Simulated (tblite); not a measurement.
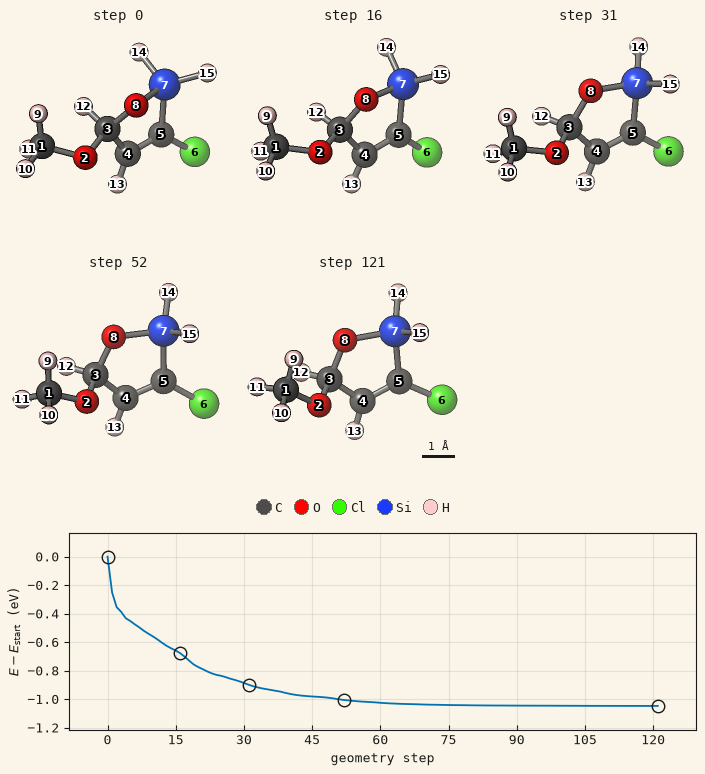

Frames of a relaxation of C$_{4}$H$_{7}$ClO$_{2}$Si, marked on the history of the run. The picture is a ball-and-stick view, seen at a tilt.

Level of theory: GFN2-xTB geometry optimisation, gas phase in tblite 0.8.0. 

> Describe the path.

The largest moves after the best rigid fit, 1.31 Å, are those of O8 and H15. Largest moves by element: O 1.31 Å, H 1.30 Å, C 0.78 Å, Cl 0.64 Å, Si 0.20 Å. Among the contacts that change: Si7–O8 1.749 → 1.636 Å, C5–Cl6 1.762 → 1.711 Å, C5–Si7 1.862 → 1.896 Å, C3–C4 1.472 → 1.503 Å. Among the angles between lasting bonds that change: C3–O8–Si7 98.4° → 116.0°, C3–C4–H13 125.8° → 118.2°, C5–C4–H13 121.4° → 127.6°. Among other motions, torsion angles change about C3–O8 by about 55°, O2–C3 by about 50°, Si7–O8 by about 45°. After 121 geometry steps the energy has fallen by 1.047 eV. The run took 0.96 s on 1 thread of Arm Neoverse V1, with other jobs on the host. From step 0 to 16: H atoms move most (0.44 Å), energy −0.678 eV. From step 16 to 31: H14 moves most (0.56 Å), energy −0.221 eV. From step 31 to 52: H15 moves most (0.44 Å), energy −0.107 eV. From step 52 to 121: H11 moves most (0.42 Å), energy −0.042 eV.

| step | E − E(0), eV |
| --- | --- |
| 0 | 0.0000 |
| 1 | -0.2513 |
| 2 | -0.3542 |
| 3 | -0.3874 |
| 4 | -0.4321 |
| 5 | -0.4516 |
| 6 | -0.4750 |
| 7 | -0.4969 |
| 8 | -0.5207 |
| 9 | -0.5409 |
| 10 | -0.5603 |
| 16 | -0.6776 |
| 22 | -0.8064 |
| 28 | -0.8650 |
| 33 | -0.9173 |
| 39 | -0.9550 |
| 45 | -0.9811 |
| 51 | -1.0014 |
| 57 | -1.0188 |
| 63 | -1.0307 |
| 68 | -1.0358 |
| 74 | -1.0404 |
| 80 | -1.0430 |
| 86 | -1.0445 |
| 92 | -1.0454 |
| 98 | -1.0458 |
| 103 | -1.0464 |
| 109 | -1.0470 |
| 115 | -1.0472 |
| 121 | -1.0475 |
